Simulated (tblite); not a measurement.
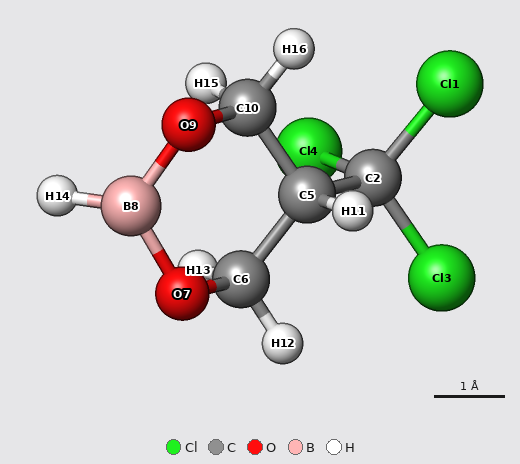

**Figure 1.** The starting structure (ball-and-stick view, seen at a tilt; atoms are numbered from 1 in the order of the input). Bond lengths as drawn: B–H 1.18 Å, B–O 1.46 to 1.48 Å, C–C 1.56 Å, C–Cl 1.77 to 1.79 Å, C–H 1.11 to 1.13 Å and C–O 1.42 to 1.43 Å.

# Run report: C₄H₆BCl₃O₂, geometry relaxation (part 1 of 4)

System: C₄H₆BCl₃O₂, SMILES ClC(Cl)(Cl)C1COBOC1.
Method: GFN2-xTB geometry optimisation, gas phase (tblite 0.8.0).

It belongs to a series of runs on one base structure; here: H on C replaced by CCl3.

## Log
```
step      E/eV     max force
  0    -943.49590    2.458
  1    -943.73229    1.510
  2    -943.88236    1.255
  3    -943.94113    1.056
  4    -944.09830    1.376
  5    -944.20423    1.344
  6    -944.40562    1.389
  7    -944.54400    1.484
  8    -944.72879    1.104
  9    -944.95325    0.706
 10    -945.01723    0.576
 11    -945.09981    0.444
 12    -945.13252    0.430
 13    -945.14838    0.496
 14    -945.16223    0.310
 15    -945.18191    0.286
 16    -945.19723    0.300
 17    -945.21037    0.250
 18    -945.21661    0.149
 19    -945.22055    0.157
 20    -945.22485    0.176
 21    -945.23040    0.214
 22    -945.23570    0.186
 23    -945.23900    0.121
 24    -945.24077    0.114
 25    -945.24218    0.116
 26    -945.24355    0.099
 27    -945.24473    0.080
 28    -945.24584    0.102
 29    -945.24727    0.156
 30    -945.24942    0.175
 31    -945.25237    0.212
 32    -945.25597    0.252
 33    -945.26021    0.237
 34    -945.26552    0.282
 35    -945.27215    0.325
 36    -945.27884    0.252
 37    -945.28388    0.144
 38    -945.28664    0.111
 39    -945.28822    0.119
 40    -945.28982    0.109
 41    -945.29156    0.111
 42    -945.29306    0.087
 43    -945.29408    0.078
 44    -945.29476    0.062
 45    -945.29519    0.042
 46    -945.29548    0.037
 47    -945.29563    0.025
 48    -945.29571    0.021
 49    -945.29575    0.014
 50    -945.29578    0.011
 51    -945.29581    0.011
 52    -945.29582    0.006
```

## Trajectory as extended XYZ (Å, eV, eV/Å), 51 of the 53 frames kept, from step=0 to step=52
```
16
Properties=species:S:1:pos:R:3:forces:R:3 step=0 energy=-943.49590
Cl   -2.3961    1.8310   -0.8514    0.0660   0.0260   0.0260
C    -1.7844    0.2008   -0.5186    0.8050  -0.0980   0.1880
Cl   -2.4165   -0.8772   -1.7810    0.0780  -0.0110   0.0390
Cl   -2.4519   -0.3318    1.0506    0.1380   0.0460  -0.1500
C    -0.2263    0.1859   -0.5113   -0.1040   0.0850  -0.2560
C     0.3667   -1.2354   -0.2890   -0.3490  -0.2680  -0.1870
O     1.7886   -1.2226   -0.2964   -0.0550   1.4460   1.9870
B     2.2374   -0.2558    0.7294   -1.7590   0.4210  -1.5620
O     1.8112    1.1297    0.5221   -0.1690  -2.2540   0.6790
C     0.3861    1.1547    0.5426   -0.2780   0.5610  -0.3450
H     0.1074    0.5295   -1.5245   -0.1890  -0.1960   0.6680
H     0.0377   -1.9107   -1.1027    0.2540   0.2620   0.2150
H    -0.0121   -1.6801    0.6726    0.2860   0.4390  -0.5250
H     2.4639   -0.6410    1.8181    0.7960   0.1180  -0.3520
H     0.0100    0.9365    1.5645    0.1950  -0.2090  -0.3700
H     0.0707    2.1955    0.3227    0.2860  -0.3670  -0.0540
16
Properties=species:S:1:pos:R:3:forces:R:3 step=1 energy=-943.73229
Cl   -2.3952    1.8313   -0.8511    0.0940  -0.0070   0.0330
C    -1.7729    0.1994   -0.5159    0.4610  -0.0510   0.1030
Cl   -2.4154   -0.8773   -1.7805    0.1020   0.0020   0.0540
Cl   -2.4500   -0.3312    1.0484    0.1620   0.0380  -0.1280
C    -0.2278    0.1871   -0.5150   -0.0970  -0.0170   0.0450
C     0.3617   -1.2392   -0.2916   -0.0840   0.2100  -0.0770
O     1.7878   -1.2020   -0.2680   -0.4350   0.7190   1.2550
B     2.2123   -0.2498    0.7070   -1.0080  -0.0060  -0.3580
O     1.8088    1.0975    0.5318   -0.5100  -1.2120   0.5280
C     0.3822    1.1627    0.5377   -0.0860  -0.0680  -0.2340
H     0.1047    0.5267   -1.5150   -0.0910  -0.0980   0.3340
H     0.0414   -1.9070   -1.0996    0.2250   0.0840  -0.0100
H    -0.0080   -1.6738    0.6651    0.1440   0.3060  -0.3310
H     2.4753   -0.6393    1.8131    0.7710   0.2400  -0.7040
H     0.0128    0.9335    1.5592    0.1200  -0.1460  -0.3620
H     0.0747    2.1903    0.3219    0.2310   0.0070  -0.1470
16
Properties=species:S:1:pos:R:3:forces:R:3 step=2 energy=-943.88236
Cl   -2.3920    1.8313   -0.8499    0.1320  -0.0350   0.0360
C    -1.7549    0.1973   -0.5118   -0.1030   0.0070   0.0010
Cl   -2.4119   -0.8773   -1.7786    0.1320   0.0080   0.0570
Cl   -2.4443   -0.3298    1.0438    0.1680   0.0140  -0.0560
C    -0.2313    0.1870   -0.5148   -0.0350  -0.0390   0.1290
C     0.3575   -1.2341   -0.2949   -0.0650   0.3690  -0.0870
O     1.7742   -1.1729   -0.2199   -0.7810  -0.7560  -0.1080
B     2.1729   -0.2479    0.6885    0.3130  -0.3360   1.1680
O     1.7924    1.0494    0.5512   -0.7350   0.5870   0.3640
C     0.3782    1.1633    0.5288   -0.1270  -0.2880  -0.0950
H     0.1010    0.5228   -1.5015    0.0170   0.0230  -0.0570
H     0.0495   -1.9031   -1.0989    0.2230   0.0080  -0.1630
H    -0.0022   -1.6623    0.6524   -0.1070   0.1140  -0.0350
H     2.5028   -0.6314    1.7898    0.8380   0.2470  -0.7360
H     0.0174    0.9280    1.5463   -0.0800  -0.0880  -0.2150
H     0.0832    2.1887    0.3172    0.2110   0.1650  -0.2040
16
Properties=species:S:1:pos:R:3:forces:R:3 step=3 energy=-943.94113
Cl   -2.3897    1.8309   -0.8493    0.1230  -0.0220   0.0320
C    -1.7526    0.1970   -0.5110   -0.1640   0.0170  -0.0230
Cl   -2.4097   -0.8773   -1.7776    0.1220  -0.0030   0.0420
Cl   -2.4412   -0.3293    1.0422    0.1470   0.0010  -0.0160
C    -0.2323    0.1867   -0.5139   -0.0560   0.0070   0.0270
C     0.3551   -1.2296   -0.2969   -0.1900   0.2220  -0.0470
O     1.7625   -1.1770   -0.2121   -0.4390  -0.6130   0.0230
B     2.1692   -0.2511    0.6985    0.2120  -0.2200   0.7620
O     1.7807    1.0474    0.5596   -0.4180   0.4190   0.3830
C     0.3752    1.1613    0.5259   -0.2320  -0.1750  -0.0460
H     0.1004    0.5222   -1.4993    0.0220   0.0420  -0.1060
H     0.0539   -1.9019   -1.1004    0.1730   0.0140  -0.1820
H    -0.0024   -1.6586    0.6494   -0.2000   0.0820  -0.0040
H     2.5186   -0.6271    1.7772    0.9120   0.1670  -0.5050
H     0.0172    0.9258    1.5414   -0.1820  -0.0760  -0.1400
H     0.0876    2.1897    0.3139    0.1690   0.1360  -0.2000
16
Properties=species:S:1:pos:R:3:forces:R:3 step=4 energy=-944.09830
Cl   -2.3776    1.8293   -0.8458    0.0460   0.0700   0.0010
C    -1.7462    0.1960   -0.5081   -0.3910   0.0690  -0.1450
Cl   -2.3973   -0.8775   -1.7727    0.0400  -0.0630  -0.0530
Cl   -2.4250   -0.3278    1.0363    0.0350  -0.0590   0.1700
C    -0.2392    0.1878   -0.5139   -0.0960   0.1510  -0.3470
C     0.3352   -1.2116   -0.3054   -0.3420  -0.3450   0.0860
O     1.7158   -1.1964   -0.1653    0.5870  -0.2310   0.3410
B     2.1473   -0.2637    0.7363   -0.0570   0.2200  -0.6200
O     1.7334    1.0327    0.6072    0.5460  -0.0270   0.4160
C     0.3528    1.1541    0.5130   -0.3030   0.2400   0.1560
H     0.0979    0.5209   -1.4921    0.0440   0.1320  -0.3430
H     0.0754   -1.8956   -1.1111   -0.0510   0.0350  -0.2440
H    -0.0105   -1.6407    0.6361   -0.6570  -0.0950   0.1440
H     2.6124   -0.6078    1.7191    1.3050  -0.1520   0.4090
H     0.0089    0.9144    1.5187   -0.6700   0.0150   0.1940
H     0.1092    2.1950    0.2953   -0.0360   0.0410  -0.1670
16
Properties=species:S:1:pos:R:3:forces:R:3 step=5 energy=-944.20423
Cl   -2.3689    1.8294   -0.8436   -0.0360   0.1380  -0.0240
C    -1.7475    0.1964   -0.5084   -0.4040   0.0910  -0.2040
Cl   -2.3885   -0.8786   -1.7704   -0.0420  -0.1030  -0.1200
Cl   -2.4137   -0.3278    1.0350   -0.0450  -0.0850   0.2550
C    -0.2452    0.1905   -0.5187   -0.0350   0.1700  -0.4520
C     0.3184   -1.2042   -0.3098   -0.2020  -0.5900   0.1570
O     1.6918   -1.2133   -0.1295    0.8190  -0.0220   0.4390
B     2.1321   -0.2691    0.7534    0.1020   0.2260  -0.7250
O     1.7084    1.0231    0.6451    0.7750  -0.2140   0.3760
C     0.3349    1.1522    0.5067   -0.1400   0.3990   0.2760
H     0.0969    0.5221   -1.4925    0.0400   0.1710  -0.4500
H     0.0889   -1.8909   -1.1220   -0.1650   0.0510  -0.2330
H    -0.0260   -1.6304    0.6294   -0.8920  -0.1900   0.1610
H     2.6950   -0.5970    1.6860    1.2880  -0.1320   0.3600
H    -0.0069    0.9071    1.5065   -0.9150   0.1090   0.3050
H     0.1229    2.1994    0.2804   -0.1480  -0.0190  -0.1220
16
Properties=species:S:1:pos:R:3:forces:R:3 step=6 energy=-944.40562
Cl   -2.3521    1.8318   -0.8393   -0.2170   0.2560  -0.0730
C    -1.7544    0.1984   -0.5118   -0.3080   0.1150  -0.2790
Cl   -2.3716   -0.8825   -1.7674   -0.2210  -0.1650  -0.2390
Cl   -2.3911   -0.3286    1.0355   -0.1960  -0.1120   0.3500
C    -0.2568    0.1975   -0.5331    0.1800   0.1320  -0.4730
C     0.2847   -1.1958   -0.3169    0.2200  -0.8870   0.3200
O     1.6478   -1.2492   -0.0511    1.0070   0.3680   0.5080
B     2.1063   -0.2804    0.7883    0.8900   0.0130  -0.2430
O     1.6624    1.0020    0.7277    0.9880  -0.5030   0.2150
C     0.2994    1.1526    0.4976    0.3040   0.5140   0.5170
H     0.0952    0.5267   -1.4995    0.0230   0.2200  -0.5990
H     0.1147   -1.8807   -1.1472   -0.3120   0.0950  -0.1340
H    -0.0701   -1.6116    0.6170   -1.2620  -0.3530   0.1160
H     2.8806   -0.5740    1.6153    0.4960   0.1380  -0.3840
H    -0.0519    0.8943    1.4844   -1.2910   0.3230   0.3970
H     0.1493    2.2086    0.2482   -0.3010  -0.1540   0.0000
16
Properties=species:S:1:pos:R:3:forces:R:3 step=7 energy=-944.54400
Cl   -2.3387    1.8374   -0.8362   -0.3890   0.3220  -0.1110
C    -1.7678    0.2021   -0.5195    0.0370   0.0960  -0.2630
Cl   -2.3582   -0.8884   -1.7677   -0.3890  -0.1850  -0.3080
Cl   -2.3720   -0.3311    1.0410   -0.3200  -0.0900   0.3000
C    -0.2649    0.2056   -0.5525    0.4100  -0.0150  -0.2020
C     0.2558   -1.1982   -0.3188    0.7590  -0.7970   0.4720
O     1.6173   -1.2856    0.0253    0.8020   0.7670   0.5060
B     2.1022   -0.2936    0.8279    1.4800  -0.0820  -0.0470
O     1.6303    0.9829    0.8096    0.8180  -0.7760  -0.0160
C     0.2698    1.1577    0.4969    0.8410   0.2970   0.6310
H     0.0944    0.5348   -1.5164   -0.0180   0.1920  -0.5490
H     0.1356   -1.8698   -1.1740   -0.3340   0.1360   0.0820
H    -0.1317   -1.5993    0.6077   -1.3340  -0.4300  -0.0650
H     3.0637   -0.5488    1.5388   -0.6680   0.3270  -0.8840
H    -0.1142    0.8868    1.4688   -1.3560   0.5340   0.2820
H     0.1708    2.2162    0.2168   -0.3390  -0.2970   0.1720
16
Properties=species:S:1:pos:R:3:forces:R:3 step=8 energy=-944.72879
Cl   -2.3419    1.8433   -0.8374   -0.3830   0.2350  -0.1010
C    -1.7774    0.2052   -0.5266    0.3930   0.0370  -0.1410
Cl   -2.3615   -0.8925   -1.7728   -0.3790  -0.1140  -0.2360
Cl   -2.3739   -0.3335    1.0484   -0.2870  -0.0210   0.0980
C    -0.2608    0.2079   -0.5607    0.4000  -0.1270   0.1020
C     0.2598   -1.2122   -0.3109    0.7740  -0.2790   0.4080
O     1.6306   -1.2908    0.0367    0.3080   0.7140   0.5300
B     2.1308   -0.2955    0.8332    0.9090   0.0240  -0.2820
O     1.6439    0.9808    0.8226    0.3400  -0.7780   0.0190
C     0.2749    1.1628    0.5088    0.8230  -0.1150   0.4040
H     0.0954    0.5409   -1.5332   -0.0680   0.0760  -0.2420
H     0.1326   -1.8669   -1.1801   -0.2220   0.0920   0.1980
H    -0.1676   -1.6066    0.6096   -0.9440  -0.3290  -0.2670
H     3.0901   -0.5431    1.5225   -0.4800   0.2750  -0.7400
H    -0.1503    0.8943    1.4743   -0.9500   0.5630   0.0140
H     0.1678    2.2148    0.2131   -0.2340  -0.2520   0.2350
16
Properties=species:S:1:pos:R:3:forces:R:3 step=9 energy=-944.95325
Cl   -2.3521    1.8571   -0.8405   -0.2570  -0.0590  -0.0620
C    -1.7795    0.2103   -0.5399    0.5740  -0.0530   0.0590
Cl   -2.3718   -0.9012   -1.7844   -0.2560   0.0980  -0.0180
Cl   -2.3784   -0.3370    1.0594   -0.2000   0.1080  -0.2830
C    -0.2480    0.2086   -0.5704    0.3860  -0.1730   0.3690
C     0.2762   -1.2321   -0.2914    0.3000   0.3210   0.2210
O     1.6447   -1.2884    0.0856   -0.3740  -0.1060   0.0670
B     2.1806   -0.2975    0.8342    0.4000   0.1080  -0.1650
O     1.6586    0.9522    0.8612   -0.2930   0.0080   0.1170
C     0.2936    1.1631    0.5315    0.2890  -0.4860   0.0870
H     0.0943    0.5515   -1.5617   -0.0990  -0.1310   0.2920
H     0.1297   -1.8586   -1.1885    0.0900   0.0840   0.4710
H    -0.2489   -1.6201    0.6008   -0.1930  -0.1510  -0.5720
H     3.1608   -0.5246    1.4693   -0.2600   0.1980  -0.5450
H    -0.2321    0.9164    1.4751   -0.1710   0.5600  -0.3950
H     0.1647    2.2091    0.2071    0.0650  -0.3250   0.3570
16
Properties=species:S:1:pos:R:3:forces:R:3 step=10 energy=-945.01723
Cl   -2.3588    1.8603   -0.8423   -0.1520  -0.1780  -0.0450
C    -1.7711    0.2110   -0.5430    0.4260  -0.0630   0.0940
Cl   -2.3785   -0.9023   -1.7880   -0.1550   0.1760   0.0660
Cl   -2.3823   -0.3363    1.0582   -0.1530   0.1310  -0.3580
C    -0.2383    0.2067   -0.5688    0.2440  -0.1360   0.3480
C     0.2837   -1.2341   -0.2821    0.0540   0.3470   0.0900
O     1.6435   -1.2894    0.1054   -0.3280  -0.3050  -0.0180
B     2.2003   -0.2959    0.8305    0.0770   0.0970  -0.1710
O     1.6586    0.9412    0.8779   -0.2820   0.2160   0.1630
C     0.3017    1.1568    0.5397    0.0450  -0.3740  -0.0380
H     0.0922    0.5526   -1.5654   -0.0390  -0.1630   0.3740
H     0.1311   -1.8541   -1.1838    0.1810   0.0600   0.4550
H    -0.2781   -1.6259    0.5881   -0.0050  -0.1090  -0.5090
H     3.1839   -0.5152    1.4426   -0.0910   0.1550  -0.4330
H    -0.2612    0.9318    1.4684    0.0170   0.4520  -0.3560
H     0.1658    2.2016    0.2102    0.1600  -0.3090   0.3370
16
Properties=species:S:1:pos:R:3:forces:R:3 step=11 energy=-945.09981
Cl   -2.3683    1.8608   -0.8452    0.0150  -0.2830  -0.0330
C    -1.7513    0.2109   -0.5457    0.0270  -0.0480   0.0980
Cl   -2.3881   -0.9002   -1.7909    0.0050   0.2400   0.1320
Cl   -2.3875   -0.3325    1.0484   -0.1100   0.1220  -0.3410
C    -0.2220    0.2028   -0.5626   -0.0080  -0.0400   0.2020
C     0.2884   -1.2303   -0.2689   -0.1710   0.1520   0.0220
O     1.6296   -1.3003    0.1495   -0.0610  -0.3440  -0.0950
B     2.2232   -0.2941    0.8264   -0.1840   0.0300  -0.0780
O     1.6465    0.9232    0.9195   -0.0750   0.3120   0.1210
C     0.3071    1.1431    0.5484   -0.1740  -0.1100  -0.0230
H     0.0885    0.5511   -1.5627    0.1080  -0.1540   0.3450
H     0.1420   -1.8441   -1.1709    0.2560  -0.0220   0.2650
H    -0.3264   -1.6330    0.5568    0.1400  -0.0850  -0.2830
H     3.2440   -0.4937    1.3807   -0.1740   0.1340  -0.3860
H    -0.3093    0.9606    1.4480    0.1580   0.2480  -0.1640
H     0.1759    2.1846    0.2168    0.2460  -0.1530   0.2190
16
Properties=species:S:1:pos:R:3:forces:R:3 step=12 energy=-945.13252
Cl   -2.3736    1.8544   -0.8473    0.0940  -0.2260  -0.0380
C    -1.7390    0.2092   -0.5434   -0.2280  -0.0150   0.0520
Cl   -2.3935   -0.8936   -1.7892    0.0820   0.1920   0.0920
Cl   -2.3941   -0.3280    1.0362   -0.0930   0.0680  -0.1930
C    -0.2141    0.1993   -0.5534   -0.1610   0.0210   0.0560
C     0.2901   -1.2250   -0.2630   -0.1200  -0.0370  -0.0590
O     1.6249   -1.3054    0.1586    0.0880  -0.2340  -0.0430
B     2.2271   -0.2909    0.8174   -0.4180   0.0250  -0.0960
O     1.6425    0.9217    0.9297    0.0580   0.2000   0.1000
C     0.3091    1.1347    0.5510   -0.1240   0.1090  -0.0230
H     0.0887    0.5458   -1.5508    0.2020  -0.0940   0.1960
H     0.1496   -1.8415   -1.1561    0.2290  -0.0910   0.0070
H    -0.3344   -1.6382    0.5379    0.0350  -0.1290   0.0230
H     3.2431   -0.4847    1.3554    0.0860   0.0840  -0.2520
H    -0.3168    0.9783    1.4369    0.0430   0.0760   0.1240
H     0.1828    2.1730    0.2280    0.2270   0.0530   0.0540
16
Properties=species:S:1:pos:R:3:forces:R:3 step=14 energy=-945.16223
Cl   -2.3719    1.8423   -0.8505    0.0530   0.0270  -0.0710
C    -1.7390    0.2078   -0.5406   -0.1560   0.0210  -0.0260
Cl   -2.3924   -0.8822   -1.7852    0.0470   0.0160  -0.0820
Cl   -2.4009   -0.3224    1.0206   -0.1590  -0.0310   0.0860
C    -0.2154    0.1978   -0.5455   -0.0840  -0.0150   0.0390
C     0.2848   -1.2233   -0.2602    0.0370  -0.2120   0.0230
O     1.6166   -1.3205    0.1765    0.0360   0.0860  -0.0290
B     2.2157   -0.2904    0.8155   -0.0500  -0.0220   0.0400
O     1.6336    0.9220    0.9524    0.0280  -0.0520  -0.0730
C     0.3035    1.1329    0.5533    0.0290   0.1610   0.1340
H     0.0975    0.5388   -1.5356    0.2030  -0.0180   0.0210
H     0.1689   -1.8420   -1.1491    0.1320  -0.1180  -0.1740
H    -0.3474   -1.6457    0.5226   -0.0600  -0.1740   0.1750
H     3.2666   -0.4688    1.3090   -0.1360   0.0910  -0.2630
H    -0.3292    0.9940    1.4309   -0.0550   0.0250   0.2660
H     0.2016    2.1687    0.2336    0.1330   0.2170  -0.0670
16
Properties=species:S:1:pos:R:3:forces:R:3 step=15 energy=-945.18191
Cl   -2.3692    1.8348   -0.8550   -0.0050   0.2120  -0.0860
C    -1.7465    0.2075   -0.5392    0.0730   0.0190  -0.0460
Cl   -2.3904   -0.8740   -1.7850   -0.0040  -0.1120  -0.1930
Cl   -2.4117   -0.3200    1.0139   -0.1820  -0.0740   0.2080
C    -0.2200    0.1963   -0.5385    0.0540  -0.0550   0.0680
C     0.2839   -1.2300   -0.2582   -0.0020  -0.1640   0.0460
O     1.6174   -1.3258    0.1768   -0.0930   0.1800   0.0000
B     2.2064   -0.2896    0.8124    0.0150   0.0000   0.0000
O     1.6337    0.9254    0.9557   -0.0830  -0.1400  -0.1050
C     0.3022    1.1380    0.5593   -0.0120   0.0840   0.1400
H     0.1107    0.5337   -1.5252    0.1160  -0.0090   0.0310
H     0.1831   -1.8480   -1.1500    0.0510  -0.0730  -0.1620
H    -0.3511   -1.6573    0.5223   -0.0170  -0.1600   0.1280
H     3.2606   -0.4596    1.2823    0.0440   0.0500  -0.1470
H    -0.3323    1.0036    1.4393   -0.0090   0.0490   0.1990
H     0.2156    2.1742    0.2367    0.0530   0.1930  -0.0830
16
Properties=species:S:1:pos:R:3:forces:R:3 step=16 energy=-945.19723
Cl   -2.3670    1.8319   -0.8607   -0.0230   0.2880  -0.0810
C    -1.7509    0.2076   -0.5392    0.1880   0.0110  -0.0470
Cl   -2.3887   -0.8684   -1.7886   -0.0170  -0.1680  -0.2250
Cl   -2.4247   -0.3189    1.0109   -0.1630  -0.0770   0.2120
C    -0.2222    0.1940   -0.5311    0.1110  -0.0680   0.0930
C     0.2817   -1.2389   -0.2542   -0.0450  -0.0780   0.0350
O     1.6145   -1.3296    0.1835   -0.1620   0.1540  -0.0050
B     2.2000   -0.2892    0.8105    0.0960   0.0140  -0.0160
O     1.6303    0.9237    0.9632   -0.1440  -0.1140  -0.0920
C     0.2995    1.1433    0.5681   -0.0480   0.0160   0.0810
H     0.1246    0.5288   -1.5151    0.0390  -0.0150   0.0730
H     0.1989   -1.8536   -1.1534   -0.0170  -0.0100  -0.0870
H    -0.3604   -1.6709    0.5211    0.0420  -0.1440   0.0630
H     3.2666   -0.4475    1.2471    0.1110   0.0220  -0.0670
H    -0.3409    1.0154    1.4482    0.0500   0.0780   0.1220
H     0.2311    2.1813    0.2375   -0.0150   0.0900  -0.0590
16
Properties=species:S:1:pos:R:3:forces:R:3 step=17 energy=-945.21037
Cl   -2.3652    1.8338   -0.8682    0.0050   0.2440  -0.0540
C    -1.7515    0.2079   -0.5403    0.1580   0.0040  -0.0410
Cl   -2.3874   -0.8654   -1.7962    0.0130  -0.1470  -0.1730
Cl   -2.4409   -0.3187    1.0102   -0.0980  -0.0420   0.1080
C    -0.2221    0.1904   -0.5216    0.0680  -0.0520   0.0890
C     0.2780   -1.2494   -0.2488   -0.0740   0.0160   0.0160
O     1.6077   -1.3323    0.1946   -0.1290   0.0660  -0.0090
B     2.1970   -0.2886    0.8083    0.1220   0.0230  -0.0360
O     1.6233    0.9188    0.9736   -0.1150  -0.0370  -0.0440
C     0.2955    1.1485    0.5789   -0.0670  -0.0420   0.0030
H     0.1394    0.5234   -1.5030   -0.0190  -0.0230   0.1140
H     0.2160   -1.8583   -1.1574   -0.0850   0.0570   0.0050
H    -0.3730   -1.6878    0.5184    0.0950  -0.1240   0.0030
H     3.2805   -0.4326    1.2038    0.1080   0.0020  -0.0090
H    -0.3528    1.0310    1.4576    0.1010   0.0960   0.0500
H     0.2480    2.1883    0.2376   -0.0820  -0.0410  -0.0240
```

The GFN2-xTB geometry optimisation behind this (16 atoms in its input) took 0.97 s of wall time on one thread of Arm Neoverse N1, with a peak memory of 0.18 GiB. The host was shared with other jobs, which can slow a run.
